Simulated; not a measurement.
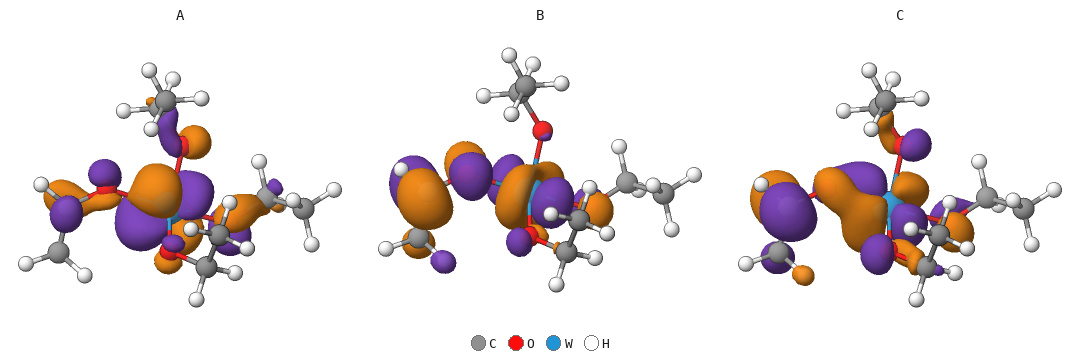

C8H20O4W (triplet). Three frontier orbitals at ±0.1 Å⁻³ᐟ² (orange and purple are the two phases), in no order.

Geometry: PBE-D3(BJ)/def2-SVP; core potentials replace the inner electrons of W.

These are results of isolated molecule in a Gaussian basis; Kohn-Sham density functional theory, functional PBE0, not measurements.

```xyz
33

C    -2.5412   -3.5103   -0.7729
C    -1.0196   -3.4228   -0.8210
C    -2.3457    0.3528   -1.5808
C    -3.1061    0.4985   -0.2692
C     1.9890    1.9892   -0.3462
C     2.1098    2.3185   -1.7947
C     1.0961   -1.0410    2.2282
C     0.0024   -0.3041    2.9886
O    -0.5926   -2.2077   -1.4031
O    -0.9474    0.5581   -1.4042
O     1.3918    0.9338    0.0811
O     0.6218   -1.5181    0.9704
W     0.3594   -0.6585   -0.7221
H    -2.9744   -3.4082   -1.7887
H    -2.8651   -4.4853   -0.3542
H    -2.9636   -2.7060   -0.1361
H    -0.5946   -3.5230    0.2052
H    -0.6156   -4.2633   -1.4323
H    -2.5194   -0.6536   -2.0255
H    -2.6917    1.1155   -2.3130
H    -2.9377    1.4989    0.1779
H    -4.1952    0.3653   -0.4304
H    -2.7754   -0.2657    0.4659
H     2.4791    2.6256    0.4208
H     1.7099   -0.8061   -1.7821
H     1.1405    2.1602   -2.3145
H     2.8448    1.6431   -2.2945
H     2.4485    3.3618   -1.9451
H     1.9742   -0.3759    2.0768
H     1.4355   -1.9336    2.7990
H     0.3644    0.0153    3.9873
H    -0.8857   -0.9527    3.1319
H    -0.3099    0.6023    2.4306
```

### Which picture is the HOMO−1, the HOMO and the LUMO? All are α orbitals.

A is the HOMO−1 (α) (−4.83 eV). It lies mainly on W13 (about 60 %) and O9 (about 15 %). C is the HOMO (α) (−4.38 eV). By Hirshfeld shares it lies mainly on W13 (about 40 %), C5 (about 20 %), O11 (about 10 %) and O9 (about 5 %). B is the LUMO (α) (−1.57 eV). It lies mainly on W13 (about 35 %), C5 (about 20 %) and O11 (about 20 %).

### What is the gap between the highest occupied and lowest empty α orbitals?

2.81 eV between the orbital energies.

Timing: the run behind this (33 atoms in its input) took 24 s on 8 threads of Intel Xeon Platinum 8488C (Sapphire Rapids). Launch command: `dft run input.yaml --threads 8 --pin off --max-ram 13920MiB --events-out events.jsonl --progress --plain --runs-dir runs`. The host was shared with other jobs. The program was a development build.
